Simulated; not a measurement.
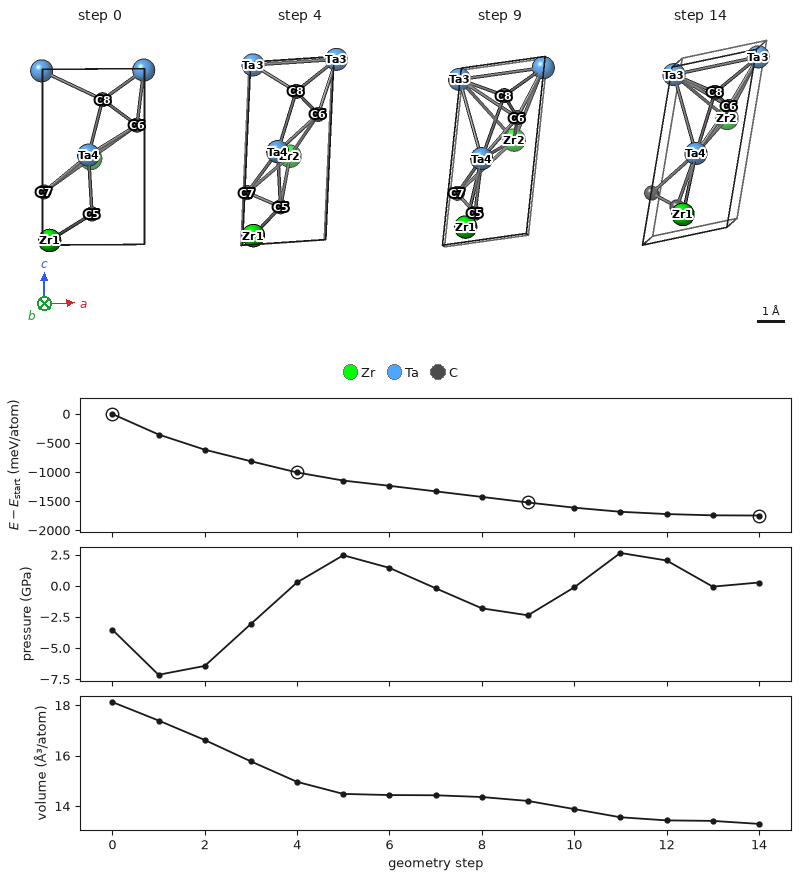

Frames of a relaxation of solid ZrTaC2 (a generated structure, set up in P1) (coarse preliminary run), marked on the history of the run. A ball-and-stick model of the cell of the calculation, seen along the b axis.

Level of theory: DFT PBE, scalar-relativistic, plane waves, PAW.

The input:
```yaml
crystal:
  lattice:
    - [-1.8997171937, 3.3186710317, -0.0406496792]
    - [0.0434033779, -0.0454462228, 5.7598330726]
    - [5.6915229512, 3.3142666403, 0.0171411629]
  atoms:
    - { symbol: Zr, position: [0.0694112356, 0.0504411406, 0.0262541388] }
    - { symbol: Zr, position: [0.4714664007, -0.0070741263, 0.4908891927] }
    - { symbol: Ta, position: [0.9922928828, 0.5249710803, -0.0084610129] }
    - { symbol: Ta, position: [0.4516910599, 0.4748299065, 0.5103087893] }
    - { symbol: C, position: [0.4853941804, 0.4799313893, 0.1750807078] }
    - { symbol: C, position: [0.9263310824, 0.5120869248, 0.6781189029] }
    - { symbol: C, position: [1.0146958522, 0.5331770796, 0.3028326863] }
    - { symbol: C, position: [0.588717306, 0.4316366051, 0.8249765951] }
basis:
  ecutwfc: 420
kpoints:
  mp_grid: { grid: [6, 4, 4] }
hamiltonian:
  xc: pbe
scf:
  occupations: { method: gaussian, width: 0.2 }
  lower_state_search: "off"
output:
  forces: true
  stress: true
  eigenvalues: true
relax:
  adjacent_minimum: "off"
  f_tol: 0.025
  max_steps: 60
  cell: { stress_tol: 0.25 }
```

Command:
```bash
dft run input.yaml --threads 1 --pin off --max-ram 2560MiB --backend cpu --events-out ev --progress --plain --runs-dir out
```

### Describe the path.

The run was cut off at its time limit before the relaxation converged, so the last structure is only a point on the way. The energy falls by 1745 meV per atom in 14 geometry steps. Largest force component: 3.2 eV/Å at the start, 0.49 eV/Å at the end. Pressure: −3.52 GPa at the start and 0.27 GPa at the end. The largest move relative to the cell is that of Zr1, 1.55 Å along [3 0 1]. Largest moves by element: Zr 1.55 Å, C 1.15 Å, Ta 0.47 Å. Cell: a 3.824 → 3.235 Å (−15.4 %), b 5.760 → 5.290 Å (−8.2 %), c 6.586 → 6.774 Å (+2.9 %), α 89.7° → 82.2°, β 89.6° → 68.5°, γ 91.2° → 82.0°. Volume −26.7 %. Among the contacts that change: Zr1–C7 5.076 → 2.392 Å, Ta3–C6 4.114 → 2.387 Å, Zr2–Ta4 4.843 → 3.124 Å, Zr1–Ta3 4.703 → 3.109 Å. New bonds form, among them: C5–C7 (2.01 → 1.48 Å), Ta3–C6 (4.11 → 2.39 Å), Zr1–C7 (5.08 → 2.39 Å), Zr1–Ta3 (4.42 → 3.27 Å). Among the angles between lasting bonds that change: Ta3–C8–C6 149.7° → 78.6°, Ta4–Zr2–Ta4 174.1° → 120.6°, Ta3–C6–Ta4 128.7° → 175.1°. The space group stays P1 (No. 1). Cost: 7.7 min on 1 thread of Arm Neoverse V2 (shared host), peak memory 0.52 GiB. From step 0 to 4: Zr and C atoms move most (0.47 Å), volume −17.5 %, energy −1005 meV per atom. From step 4 to 9: Zr2 moves most (0.88 Å), volume −5.1 %, energy −516 meV per atom. From step 9 to 14: Zr1 moves most (0.74 Å), volume −6.4 %, energy −224 meV per atom.

```json
{"step": "0", "E − E(0), meV/atom": "0.00", "largest force component, eV/Å": "3.1664", "pressure, GPa": "-3.52", "volume, Å³/atom": "18.130"}
{"step": "1", "E − E(0), meV/atom": "-352.55", "largest force component, eV/Å": "2.7040", "pressure, GPa": "-7.13", "volume, Å³/atom": "17.398"}
{"step": "2", "E − E(0), meV/atom": "-612.86", "largest force component, eV/Å": "2.6804", "pressure, GPa": "-6.43", "volume, Å³/atom": "16.625"}
{"step": "3", "E − E(0), meV/atom": "-812.36", "largest force component, eV/Å": "1.8743", "pressure, GPa": "-3.05", "volume, Å³/atom": "15.776"}
{"step": "4", "E − E(0), meV/atom": "-1005.01", "largest force component, eV/Å": "1.8965", "pressure, GPa": "0.29", "volume, Å³/atom": "14.964"}
{"step": "5", "E − E(0), meV/atom": "-1143.99", "largest force component, eV/Å": "1.3737", "pressure, GPa": "2.46", "volume, Å³/atom": "14.486"}
{"step": "6", "E − E(0), meV/atom": "-1234.27", "largest force component, eV/Å": "1.1821", "pressure, GPa": "1.45", "volume, Å³/atom": "14.440"}
{"step": "7", "E − E(0), meV/atom": "-1329.48", "largest force component, eV/Å": "1.0514", "pressure, GPa": "-0.19", "volume, Å³/atom": "14.432"}
{"step": "8", "E − E(0), meV/atom": "-1424.83", "largest force component, eV/Å": "1.1408", "pressure, GPa": "-1.80", "volume, Å³/atom": "14.362"}
{"step": "9", "E − E(0), meV/atom": "-1520.84", "largest force component, eV/Å": "0.9227", "pressure, GPa": "-2.36", "volume, Å³/atom": "14.206"}
{"step": "10", "E − E(0), meV/atom": "-1610.06", "largest force component, eV/Å": "0.6946", "pressure, GPa": "-0.12", "volume, Å³/atom": "13.884"}
{"step": "11", "E − E(0), meV/atom": "-1680.25", "largest force component, eV/Å": "0.9258", "pressure, GPa": "2.65", "volume, Å³/atom": "13.559"}
{"step": "12", "E − E(0), meV/atom": "-1719.64", "largest force component, eV/Å": "0.5113", "pressure, GPa": "2.04", "volume, Å³/atom": "13.435"}
{"step": "13", "E − E(0), meV/atom": "-1741.58", "largest force component, eV/Å": "0.5437", "pressure, GPa": "-0.06", "volume, Å³/atom": "13.414"}
{"step": "14", "E − E(0), meV/atom": "-1744.55", "largest force component, eV/Å": "0.4947", "pressure, GPa": "0.27", "volume, Å³/atom": "13.296"}
```
